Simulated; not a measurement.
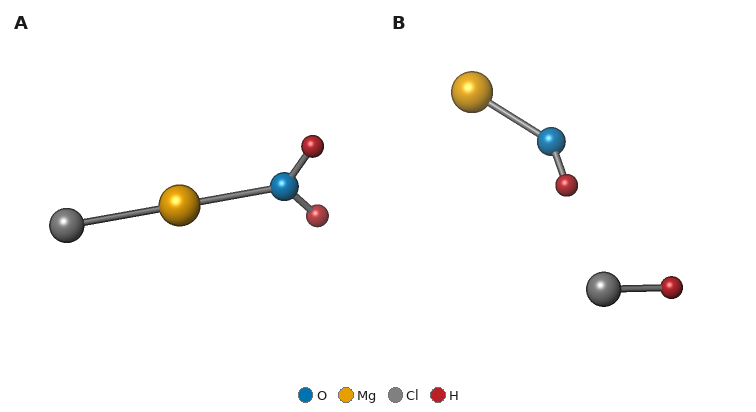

2 stationary structures of one formula. The species has charge +1 and is a spin singlet. Geometries: PBE0-D4/def2-TZVP. Electronic energies: PBE0-D4/def2-TZVP, without zero-point energy. No frequency run is at hand to confirm each as a minimum.

Question: Which is lowest in energy, and by how much?

Answer: A is lowest; B lies 264.7 kJ/mol above it.

Give E(B) − E(A) in kJ/mol at these levels too: PBE-D4/def2-TZVPP; RHF-CCSD(T) (frozen core)/def2-TZVPP; PBE0-D4/def2-TZVP; ωB97M-V/def2-TZVPP; PBE0-D4/def2-TZVPP; r2SCAN-D4/def2-TZVPP; B3LYP-D4/def2-TZVPP.

```
                               level  E(B) − E(A) (kJ/mol)
                   PBE-D4/def2-TZVPP                +248.4
RHF-CCSD(T) (frozen core)/def2-TZVPP                +257.2
                   PBE0-D4/def2-TZVP                +264.7
                  ωB97M-V/def2-TZVPP                +262.4
                  PBE0-D4/def2-TZVPP                +264.9
                r2SCAN-D4/def2-TZVPP                +259.8
                 B3LYP-D4/def2-TZVPP                +257.6
```

Cost: 14 timed runs behind this (inputs of 5 atoms) needed 0.95 to 19 s of wall time each (median 2.2 s), on 2 threads of Arm Neoverse V2. Among them: PBE-D4/def2-TZVPP (2 runs), 0.95 to 1.2 s each; PBE0-D4/def2-TZVP, 19 s. The times give a sense of scale, and aren't a controlled comparison. The hosts were shared, and the program was a development build.
